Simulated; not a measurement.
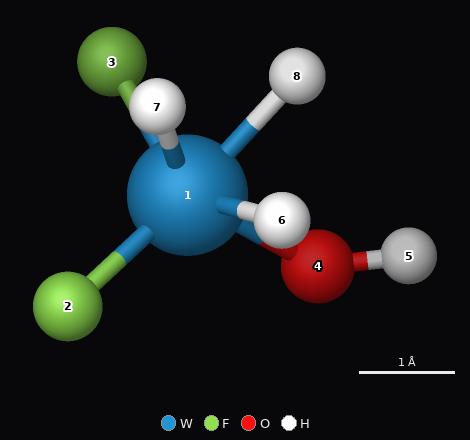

The input geometry (ball-and-stick view, seen at a tilt; atoms are numbered from 1 in the order of the input). Sticks mark near contacts. Bond lengths as drawn: F–W 1.90 Å, H–O 0.97 Å, H–W 1.65 to 1.74 Å and O–W 1.87 Å.

Molecular dynamics of WH₄OF₂ (part 1 of 2)

System: WH₄OF₂.
Method: RKS B3LYP/def2-SVP.

It belongs to a series of runs on one base structure; here: dynamics from the last frame of an earlier run. Figures and captions count atoms from 1; the log counts them from 0 in places.

The input
```yaml
crystal:
  periodic: [false, false, false]
  atoms:
    - { symbol: W, position_ang: [0.252641, 0.223139, 0.267101] }
    - { symbol: F, position_ang: [-0.185299, -0.294817, 2.036863] }
    - { symbol: F, position_ang: [2.033272, -0.229368, -0.233354] }
    - { symbol: O, position_ang: [-0.073509, 1.998303, -0.230394] }
    - { symbol: H, position_ang: [-0.527933, 2.397232, -0.98271] }
    - { symbol: H, position_ang: [-1.341303, -0.064947, -0.165389] }
    - { symbol: H, position_ang: [-0.109988, -1.351126, -0.091662] }
    - { symbol: H, position_ang: [-0.022989, -0.127513, -1.417693] }
basis:
  gaussian: { orbitals: def2-SVP }
hamiltonian:
  xc: b3lyp
md:
  timestep: 0.25
  n_steps: 150
  ensemble: nvt_langevin
  temperature: 1000.0
  initial_velocities: maxwell_boltzmann
  seed: 88791
  friction: 0.02
```

Run on 1 thread of AMD EPYC (Zen 3), 32 GiB of memory available, shared host.

Launched with:
```bash
dft run input.yaml --threads 1 --pin off --max-ram 2048MiB --backend cpu --events-out ev --progress --plain --runs-dir out
```

What the program printed
```
Engine: dft, x86_64-unknown-linux-gnu
Functional definition: B3LYP
  parameter a0 = 0.2
  parameter ax = 0.72
  parameter ac = 0.81
  exchange = (1 - a0 - ax)*slater_x + ax*b88_x + a0*exact_x
  correlation = (1 - ac)*vwn_rpa_c + ac*lyp_c
990 factors; integrals over basis functions are off by at most 3.4e-4 eV
mean field evaluation 1: about -9359.7581 eV, gradient 6.9e1 eV
mean field evaluation 2: about -9289.8693 eV, gradient 2.0e2 eV
mean field evaluation 4: about -9367.8987 eV, gradient 1.5e1 eV
mean field evaluation 8: about -9368.3346 eV, gradient 4.5e-1 eV
mean field evaluation 16: about -9368.3351 eV, gradient 3.0e-5 eV
mean field -9368.33506135 eV, -344.2799634190 hartree, gradient 3.0e-5 eV, S^2 0.000000; 0 other end points of the search recorded, 0 dependent functions left out
the calculation of the forces begins
reference -9368.33535790 eV, -344.2799743169 hartree; 22, 22 occupied and 72, 72 virtual orbitals, 990 factors
md step     0: t =     0.00 fs  T =   875.0 K  F+E_penalty+E_count = -9368.33506135 eV  E_kin = 0.904820 eV  (29 SCF iters)
these checks for a lower state are left out or cut short: starts, cluster_reference, orbital_swaps, neighbouring_geometries, increment
990 factors; integrals over basis functions are off by at most 3.4e-4 eV
mean field -9368.33109261 eV, -344.2798175707 hartree, gradient 1.6e-5 eV, S^2 0.000000; 0 other end points of the search recorded, 0 dependent functions left out
the calculation of the forces begins
reference -9368.33138878 eV, -344.2798284545 hartree; 22, 22 occupied and 72, 72 virtual orbitals, 990 factors
md step     1: t =     0.25 fs  T =   887.9 K  F+E_penalty+E_count = -9368.33109261 eV  E_kin = 0.918145 eV  (35 SCF iters)
[... from here on the SCF iterations and repeated set-up lines of each step are left out, up to the last step ...]
md step     2: t =     0.50 fs  T =   858.7 K  F+E_penalty+E_count = -9368.31483015 eV  E_kin = 0.887979 eV  (35 SCF iters)
md step     3: t =     0.75 fs  T =   851.0 K  F+E_penalty+E_count = -9368.28843606 eV  E_kin = 0.879963 eV  (35 SCF iters)
md step     4: t =     1.00 fs  T =   829.4 K  F+E_penalty+E_count = -9368.25514261 eV  E_kin = 0.857714 eV  (35 SCF iters)
md step     5: t =     1.25 fs  T =   825.6 K  F+E_penalty+E_count = -9368.22028996 eV  E_kin = 0.853784 eV  (35 SCF iters)
md step     6: t =     1.50 fs  T =   844.0 K  F+E_penalty+E_count = -9368.18732719 eV  E_kin = 0.872806 eV  (35 SCF iters)
md step     7: t =     1.75 fs  T =   813.1 K  F+E_penalty+E_count = -9368.15567600 eV  E_kin = 0.840826 eV  (35 SCF iters)
md step     8: t =     2.00 fs  T =   770.6 K  F+E_penalty+E_count = -9368.12813199 eV  E_kin = 0.796824 eV  (35 SCF iters)
md step     9: t =     2.25 fs  T =   769.0 K  F+E_penalty+E_count = -9368.10837038 eV  E_kin = 0.795183 eV  (35 SCF iters)
md step    10: t =     2.50 fs  T =   794.4 K  F+E_penalty+E_count = -9368.09554377 eV  E_kin = 0.821446 eV  (35 SCF iters)
md step    11: t =     2.75 fs  T =   836.4 K  F+E_penalty+E_count = -9368.09002559 eV  E_kin = 0.864900 eV  (35 SCF iters)
md step    12: t =     3.00 fs  T =   842.7 K  F+E_penalty+E_count = -9368.09256537 eV  E_kin = 0.871383 eV  (35 SCF iters)
md step    13: t =     3.25 fs  T =   912.4 K  F+E_penalty+E_count = -9368.10138940 eV  E_kin = 0.943522 eV  (35 SCF iters)
md step    14: t =     3.50 fs  T =   941.6 K  F+E_penalty+E_count = -9368.11485635 eV  E_kin = 0.973680 eV  (35 SCF iters)
md step    15: t =     3.75 fs  T =  1026.9 K  F+E_penalty+E_count = -9368.13146602 eV  E_kin = 1.061887 eV  (34 SCF iters)
md step    16: t =     4.00 fs  T =  1096.9 K  F+E_penalty+E_count = -9368.14777937 eV  E_kin = 1.134312 eV  (30 SCF iters)
md step    17: t =     4.25 fs  T =  1020.6 K  F+E_penalty+E_count = -9368.15982749 eV  E_kin = 1.055360 eV  (35 SCF iters)
md step    18: t =     4.50 fs  T =  1063.3 K  F+E_penalty+E_count = -9368.16746119 eV  E_kin = 1.099488 eV  (35 SCF iters)
md step    19: t =     4.75 fs  T =  1030.2 K  F+E_penalty+E_count = -9368.17060518 eV  E_kin = 1.065292 eV  (35 SCF iters)
md step    20: t =     5.00 fs  T =  1087.8 K  F+E_penalty+E_count = -9368.16800270 eV  E_kin = 1.124911 eV  (35 SCF iters)
md step    21: t =     5.25 fs  T =  1051.0 K  F+E_penalty+E_count = -9368.15613023 eV  E_kin = 1.086867 eV  (35 SCF iters)
md step    22: t =     5.50 fs  T =  1046.4 K  F+E_penalty+E_count = -9368.13394655 eV  E_kin = 1.082063 eV  (35 SCF iters)
md step    23: t =     5.75 fs  T =  1012.3 K  F+E_penalty+E_count = -9368.10376290 eV  E_kin = 1.046775 eV  (35 SCF iters)
md step    24: t =     6.00 fs  T =   973.6 K  F+E_penalty+E_count = -9368.06804903 eV  E_kin = 1.006773 eV  (35 SCF iters)
md step    25: t =     6.25 fs  T =   952.9 K  F+E_penalty+E_count = -9368.02858917 eV  E_kin = 0.985373 eV  (35 SCF iters)
md step    26: t =     6.50 fs  T =   923.8 K  F+E_penalty+E_count = -9367.98700944 eV  E_kin = 0.955280 eV  (35 SCF iters)
md step    27: t =     6.75 fs  T =   924.9 K  F+E_penalty+E_count = -9367.94751790 eV  E_kin = 0.956403 eV  (34 SCF iters)
md step    28: t =     7.00 fs  T =   904.2 K  F+E_penalty+E_count = -9367.91615401 eV  E_kin = 0.935012 eV  (34 SCF iters)
md step    29: t =     7.25 fs  T =   940.7 K  F+E_penalty+E_count = -9367.89412554 eV  E_kin = 0.972768 eV  (35 SCF iters)
md step    30: t =     7.50 fs  T =   909.7 K  F+E_penalty+E_count = -9367.88056376 eV  E_kin = 0.940697 eV  (35 SCF iters)
md step    31: t =     7.75 fs  T =   923.0 K  F+E_penalty+E_count = -9367.87495978 eV  E_kin = 0.954497 eV  (35 SCF iters)
md step    32: t =     8.00 fs  T =   873.2 K  F+E_penalty+E_count = -9367.87031247 eV  E_kin = 0.902949 eV  (35 SCF iters)
md step    33: t =     8.25 fs  T =   842.0 K  F+E_penalty+E_count = -9367.86120262 eV  E_kin = 0.870676 eV  (35 SCF iters)
md step    34: t =     8.50 fs  T =   838.6 K  F+E_penalty+E_count = -9367.84702168 eV  E_kin = 0.867169 eV  (30 SCF iters)
md step    35: t =     8.75 fs  T =   811.3 K  F+E_penalty+E_count = -9367.82519091 eV  E_kin = 0.838957 eV  (35 SCF iters)
md step    36: t =     9.00 fs  T =   740.2 K  F+E_penalty+E_count = -9367.79349514 eV  E_kin = 0.765424 eV  (36 SCF iters)
md step    37: t =     9.25 fs  T =   641.5 K  F+E_penalty+E_count = -9367.75771049 eV  E_kin = 0.663349 eV  (35 SCF iters)
md step    38: t =     9.50 fs  T =   555.3 K  F+E_penalty+E_count = -9367.72056795 eV  E_kin = 0.574210 eV  (35 SCF iters)
md step    39: t =     9.75 fs  T =   538.9 K  F+E_penalty+E_count = -9367.68230129 eV  E_kin = 0.557242 eV  (35 SCF iters)
md step    40: t =    10.00 fs  T =   512.6 K  F+E_penalty+E_count = -9367.64805646 eV  E_kin = 0.530120 eV  (35 SCF iters)
md step    41: t =    10.25 fs  T =   480.0 K  F+E_penalty+E_count = -9367.61905927 eV  E_kin = 0.496328 eV  (35 SCF iters)
md step    42: t =    10.50 fs  T =   415.2 K  F+E_penalty+E_count = -9367.59483218 eV  E_kin = 0.429312 eV  (36 SCF iters)
md step    43: t =    10.75 fs  T =   409.3 K  F+E_penalty+E_count = -9367.58081899 eV  E_kin = 0.423271 eV  (37 SCF iters)
md step    44: t =    11.00 fs  T =   407.8 K  F+E_penalty+E_count = -9367.57687521 eV  E_kin = 0.421661 eV  (37 SCF iters)
md step    45: t =    11.25 fs  T =   426.6 K  F+E_penalty+E_count = -9367.57886429 eV  E_kin = 0.441093 eV  (37 SCF iters)
md step    46: t =    11.50 fs  T =   409.9 K  F+E_penalty+E_count = -9367.58524854 eV  E_kin = 0.423832 eV  (37 SCF iters)
md step    47: t =    11.75 fs  T =   458.5 K  F+E_penalty+E_count = -9367.59803290 eV  E_kin = 0.474125 eV  (37 SCF iters)
md step    48: t =    12.00 fs  T =   469.9 K  F+E_penalty+E_count = -9367.61722193 eV  E_kin = 0.485943 eV  (37 SCF iters)
md step    49: t =    12.25 fs  T =   475.2 K  F+E_penalty+E_count = -9367.64171438 eV  E_kin = 0.491438 eV  (36 SCF iters)
md step    50: t =    12.50 fs  T =   492.5 K  F+E_penalty+E_count = -9367.67214980 eV  E_kin = 0.509253 eV  (36 SCF iters)
md step    51: t =    12.75 fs  T =   512.7 K  F+E_penalty+E_count = -9367.70602307 eV  E_kin = 0.530139 eV  (30 SCF iters)
md step    52: t =    13.00 fs  T =   586.2 K  F+E_penalty+E_count = -9367.74137786 eV  E_kin = 0.606192 eV  (36 SCF iters)
md step    53: t =    13.25 fs  T =   652.4 K  F+E_penalty+E_count = -9367.77720871 eV  E_kin = 0.674611 eV  (36 SCF iters)
md step    54: t =    13.50 fs  T =   708.3 K  F+E_penalty+E_count = -9367.81052498 eV  E_kin = 0.732396 eV  (35 SCF iters)
md step    55: t =    13.75 fs  T =   750.2 K  F+E_penalty+E_count = -9367.83948427 eV  E_kin = 0.775814 eV  (35 SCF iters)
md step    56: t =    14.00 fs  T =   779.8 K  F+E_penalty+E_count = -9367.86394103 eV  E_kin = 0.806386 eV  (35 SCF iters)
md step    57: t =    14.25 fs  T =   730.9 K  F+E_penalty+E_count = -9367.88274805 eV  E_kin = 0.755856 eV  (35 SCF iters)
md step    58: t =    14.50 fs  T =   753.8 K  F+E_penalty+E_count = -9367.89546620 eV  E_kin = 0.779484 eV  (35 SCF iters)
md step    59: t =    14.75 fs  T =   748.4 K  F+E_penalty+E_count = -9367.90129659 eV  E_kin = 0.773882 eV  (35 SCF iters)
md step    60: t =    15.00 fs  T =   734.8 K  F+E_penalty+E_count = -9367.90164524 eV  E_kin = 0.759808 eV  (36 SCF iters)
md step    61: t =    15.25 fs  T =   684.8 K  F+E_penalty+E_count = -9367.90047662 eV  E_kin = 0.708181 eV  (35 SCF iters)
md step    62: t =    15.50 fs  T =   642.7 K  F+E_penalty+E_count = -9367.89929827 eV  E_kin = 0.664555 eV  (35 SCF iters)
md step    63: t =    15.75 fs  T =   633.3 K  F+E_penalty+E_count = -9367.90050562 eV  E_kin = 0.654877 eV  (35 SCF iters)
md step    64: t =    16.00 fs  T =   619.1 K  F+E_penalty+E_count = -9367.90328273 eV  E_kin = 0.640194 eV  (35 SCF iters)
md step    65: t =    16.25 fs  T =   666.5 K  F+E_penalty+E_count = -9367.90751801 eV  E_kin = 0.689211 eV  (35 SCF iters)
md step    66: t =    16.50 fs  T =   661.2 K  F+E_penalty+E_count = -9367.91318518 eV  E_kin = 0.683768 eV  (35 SCF iters)
md step    67: t =    16.75 fs  T =   716.2 K  F+E_penalty+E_count = -9367.91884282 eV  E_kin = 0.740600 eV  (35 SCF iters)
md step    68: t =    17.00 fs  T =   702.0 K  F+E_penalty+E_count = -9367.92018326 eV  E_kin = 0.725953 eV  (35 SCF iters)
md step    69: t =    17.25 fs  T =   743.9 K  F+E_penalty+E_count = -9367.91296421 eV  E_kin = 0.769291 eV  (30 SCF iters)
md step    70: t =    17.50 fs  T =   732.7 K  F+E_penalty+E_count = -9367.89790925 eV  E_kin = 0.757660 eV  (35 SCF iters)
md step    71: t =    17.75 fs  T =   711.6 K  F+E_penalty+E_count = -9367.87754356 eV  E_kin = 0.735862 eV  (35 SCF iters)
md step    72: t =    18.00 fs  T =   758.7 K  F+E_penalty+E_count = -9367.85143643 eV  E_kin = 0.784547 eV  (35 SCF iters)
md step    73: t =    18.25 fs  T =   735.3 K  F+E_penalty+E_count = -9367.82197105 eV  E_kin = 0.760402 eV  (35 SCF iters)
md step    74: t =    18.50 fs  T =   686.1 K  F+E_penalty+E_count = -9367.79522974 eV  E_kin = 0.709518 eV  (35 SCF iters)
md step    75: t =    18.75 fs  T =   672.8 K  F+E_penalty+E_count = -9367.77399698 eV  E_kin = 0.695735 eV  (34 SCF iters)
md step    76: t =    19.00 fs  T =   643.4 K  F+E_penalty+E_count = -9367.75766902 eV  E_kin = 0.665283 eV  (34 SCF iters)
md step    77: t =    19.25 fs  T =   699.4 K  F+E_penalty+E_count = -9367.74711326 eV  E_kin = 0.723184 eV  (34 SCF iters)
md step    78: t =    19.50 fs  T =   700.7 K  F+E_penalty+E_count = -9367.74207968 eV  E_kin = 0.724538 eV  (34 SCF iters)
md step    79: t =    19.75 fs  T =   746.1 K  F+E_penalty+E_count = -9367.74575774 eV  E_kin = 0.771542 eV  (34 SCF iters)
md step    80: t =    20.00 fs  T =   766.0 K  F+E_penalty+E_count = -9367.75864968 eV  E_kin = 0.792108 eV  (34 SCF iters)
md step    81: t =    20.25 fs  T =   774.7 K  F+E_penalty+E_count = -9367.77590860 eV  E_kin = 0.801107 eV  (34 SCF iters)
md step    82: t =    20.50 fs  T =   777.1 K  F+E_penalty+E_count = -9367.79791738 eV  E_kin = 0.803587 eV  (34 SCF iters)
md step    83: t =    20.75 fs  T =   817.0 K  F+E_penalty+E_count = -9367.82339493 eV  E_kin = 0.844833 eV  (35 SCF iters)
md step    84: t =    21.00 fs  T =   829.2 K  F+E_penalty+E_count = -9367.85203126 eV  E_kin = 0.857482 eV  (35 SCF iters)
md step    85: t =    21.25 fs  T =   904.1 K  F+E_penalty+E_count = -9367.88529952 eV  E_kin = 0.934882 eV  (35 SCF iters)
md step    86: t =    21.50 fs  T =   841.5 K  F+E_penalty+E_count = -9367.91848992 eV  E_kin = 0.870209 eV  (36 SCF iters)
md step    87: t =    21.75 fs  T =   788.9 K  F+E_penalty+E_count = -9367.94663595 eV  E_kin = 0.815749 eV  (30 SCF iters)
md step    88: t =    22.00 fs  T =   793.6 K  F+E_penalty+E_count = -9367.96892044 eV  E_kin = 0.820695 eV  (35 SCF iters)
md step    89: t =    22.25 fs  T =   831.7 K  F+E_penalty+E_count = -9367.98587277 eV  E_kin = 0.860008 eV  (35 SCF iters)
md step    90: t =    22.50 fs  T =   832.4 K  F+E_penalty+E_count = -9367.99613262 eV  E_kin = 0.860787 eV  (35 SCF iters)
md step    91: t =    22.75 fs  T =   901.3 K  F+E_penalty+E_count = -9367.99896901 eV  E_kin = 0.932024 eV  (35 SCF iters)
md step    92: t =    23.00 fs  T =   904.6 K  F+E_penalty+E_count = -9367.99395536 eV  E_kin = 0.935397 eV  (35 SCF iters)
md step    93: t =    23.25 fs  T =   909.0 K  F+E_penalty+E_count = -9367.98232376 eV  E_kin = 0.939988 eV  (36 SCF iters)
md step    94: t =    23.50 fs  T =   880.5 K  F+E_penalty+E_count = -9367.96382300 eV  E_kin = 0.910468 eV  (35 SCF iters)
md step    95: t =    23.75 fs  T =   858.1 K  F+E_penalty+E_count = -9367.94046096 eV  E_kin = 0.887297 eV  (35 SCF iters)
md step    96: t =    24.00 fs  T =   788.2 K  F+E_penalty+E_count = -9367.91452276 eV  E_kin = 0.815092 eV  (35 SCF iters)
md step    97: t =    24.25 fs  T =   781.2 K  F+E_penalty+E_count = -9367.88854364 eV  E_kin = 0.807857 eV  (35 SCF iters)
md step    98: t =    24.50 fs  T =   749.8 K  F+E_penalty+E_count = -9367.86682915 eV  E_kin = 0.775307 eV  (36 SCF iters)
md step    99: t =    24.75 fs  T =   752.9 K  F+E_penalty+E_count = -9367.84930927 eV  E_kin = 0.778527 eV  (36 SCF iters)
md step   100: t =    25.00 fs  T =   766.0 K  F+E_penalty+E_count = -9367.83692134 eV  E_kin = 0.792139 eV  (36 SCF iters)
md step   101: t =    25.25 fs  T =   712.4 K  F+E_penalty+E_count = -9367.82755995 eV  E_kin = 0.736682 eV  (35 SCF iters)
md step   102: t =    25.50 fs  T =   703.3 K  F+E_penalty+E_count = -9367.81985598 eV  E_kin = 0.727297 eV  (36 SCF iters)
md step   103: t =    25.75 fs  T =   734.2 K  F+E_penalty+E_count = -9367.81477202 eV  E_kin = 0.759188 eV  (36 SCF iters)
md step   104: t =    26.00 fs  T =   733.8 K  F+E_penalty+E_count = -9367.80981104 eV  E_kin = 0.758757 eV  (32 SCF iters)
md step   105: t =    26.25 fs  T =   744.4 K  F+E_penalty+E_count = -9367.80161428 eV  E_kin = 0.769790 eV  (35 SCF iters)
md step   106: t =    26.50 fs  T =   765.9 K  F+E_penalty+E_count = -9367.79063063 eV  E_kin = 0.792015 eV  (34 SCF iters)
md step   107: t =    26.75 fs  T =   715.5 K  F+E_penalty+E_count = -9367.77884374 eV  E_kin = 0.739933 eV  (34 SCF iters)
md step   108: t =    27.00 fs  T =   696.0 K  F+E_penalty+E_count = -9367.76736382 eV  E_kin = 0.719770 eV  (34 SCF iters)
md step   109: t =    27.25 fs  T =   710.5 K  F+E_penalty+E_count = -9367.75573331 eV  E_kin = 0.734762 eV  (35 SCF iters)
md step   110: t =    27.50 fs  T =   709.4 K  F+E_penalty+E_count = -9367.74290072 eV  E_kin = 0.733544 eV  (34 SCF iters)
md step   111: t =    27.75 fs  T =   702.4 K  F+E_penalty+E_count = -9367.72913664 eV  E_kin = 0.726286 eV  (35 SCF iters)
md step   112: t =    28.00 fs  T =   641.7 K  F+E_penalty+E_count = -9367.71616573 eV  E_kin = 0.663585 eV  (35 SCF iters)
md step   113: t =    28.25 fs  T =   591.3 K  F+E_penalty+E_count = -9367.70746893 eV  E_kin = 0.611495 eV  (34 SCF iters)
md step   114: t =    28.50 fs  T =   601.4 K  F+E_penalty+E_count = -9367.70414894 eV  E_kin = 0.621860 eV  (34 SCF iters)
md step   115: t =    28.75 fs  T =   575.1 K  F+E_penalty+E_count = -9367.70801227 eV  E_kin = 0.594748 eV  (34 SCF iters)
md step   116: t =    29.00 fs  T =   590.7 K  F+E_penalty+E_count = -9367.71740807 eV  E_kin = 0.610828 eV  (34 SCF iters)
md step   117: t =    29.25 fs  T =   602.7 K  F+E_penalty+E_count = -9367.72948361 eV  E_kin = 0.623257 eV  (34 SCF iters)
md step   118: t =    29.50 fs  T =   606.0 K  F+E_penalty+E_count = -9367.74455971 eV  E_kin = 0.626685 eV  (34 SCF iters)
md step   119: t =    29.75 fs  T =   637.2 K  F+E_penalty+E_count = -9367.76254205 eV  E_kin = 0.658885 eV  (34 SCF iters)
md step   120: t =    30.00 fs  T =   667.3 K  F+E_penalty+E_count = -9367.78273403 eV  E_kin = 0.690024 eV  (36 SCF iters)
md step   121: t =    30.25 fs  T =   683.3 K  F+E_penalty+E_count = -9367.80636578 eV  E_kin = 0.706591 eV  (36 SCF iters)
md step   122: t =    30.50 fs  T =   688.2 K  F+E_penalty+E_count = -9367.83153053 eV  E_kin = 0.711641 eV  (35 SCF iters)
md step   123: t =    30.75 fs  T =   697.6 K  F+E_penalty+E_count = -9367.85329695 eV  E_kin = 0.721393 eV  (32 SCF iters)
```

The B3LYP/def2-SVP dynamics run behind this (8 atoms in its input) took 10 min (wall time) on one thread of AMD EPYC 7R43 (Zen 3). The machine was shared with other jobs. The program was a development build.
